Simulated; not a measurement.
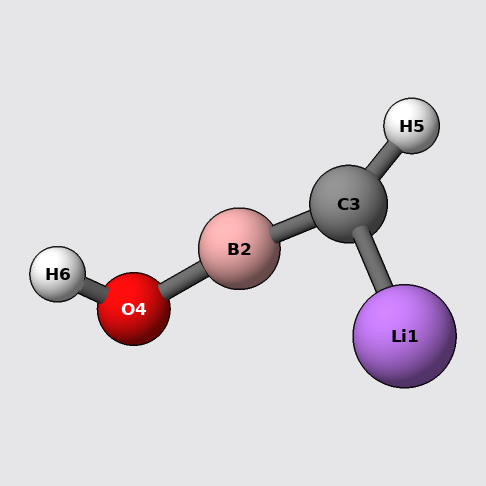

The questions are on Mulliken charges. The computed structure is the end point of a PBE0-D4/def2-TZVP optimisation. No frequency run is at hand to confirm it as a minimum. Properties computed with RKS PBE0-D4/def2-TZVP.

Question: Which atom carries the highest charge (most positive or least negative)?

Answer: Li1 (0.71 e).

Question: And the lowest?

Answer: C3 (−0.67 e).

Give the Mulliken charges atom by atom.

```
atom  value (e)
 Li1       0.71
  B2      −0.09
  C3      −0.67
  O4      −0.43
  H5       0.15
  H6       0.34
```

Mulliken values depend strongly on the basis set and can even reverse the polarity of a bond.

Time and hardware: the PBE0-D4/def2-TZVP run behind this (6 atoms in its input) took 34 s (wall time) on 2 threads of Arm Neoverse N1. The host was shared, and the program was a development build.
